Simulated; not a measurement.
# Stretching a chain: zigzag Ag chain

Runs of a zigzag Ag chain, by PBE; each point is a run of its own.

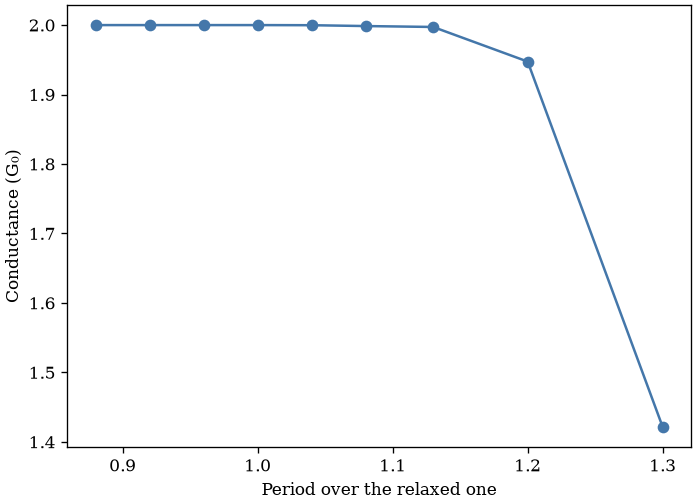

At the relaxed period the conductance is 2.00 G₀; squeezed to 0.88 of it the chain has 2.00 and drawn out to 1.30 it has 1.42. The atoms stay evenly spaced along the axis here, where a real chain might bend, pair up or break. The values count the open channels of a perfect chain, without contacts. Thermal smearing keeps some of them from being whole numbers.

```
Period over the relaxed one  Conductance (G₀)
                       0.88              2.00
                       0.92              2.00
                       0.96              2.00
                          1              2.00
                       1.04              2.00
                       1.08              2.00
                       1.13              2.00
                        1.2              1.95
                        1.3              1.42
```

Unless a measurement is named, the values are calculated.

Wall times in the study that this comes from, which may hold more runs than are used here (SCF and transmission, PBE, spin-polarised, Ag, 2 atoms, cutoff 420 eV), all on 4 threads of Arm Neoverse V2, shared host:

| k-mesh | wall time |
| --- | --- |
| 1×1×34 | 45 s |
| 1×1×32 | 56 s |
| 1×1×31 | 53 s |
| 1×1×30 | 53 s |
| 1×1×29 | 40 s |
| 1×1×28 | 38 s |
| 1×1×26 | 42 s |
| 1×1×25 | 56 s |
| 1×1×23 | 51 s |
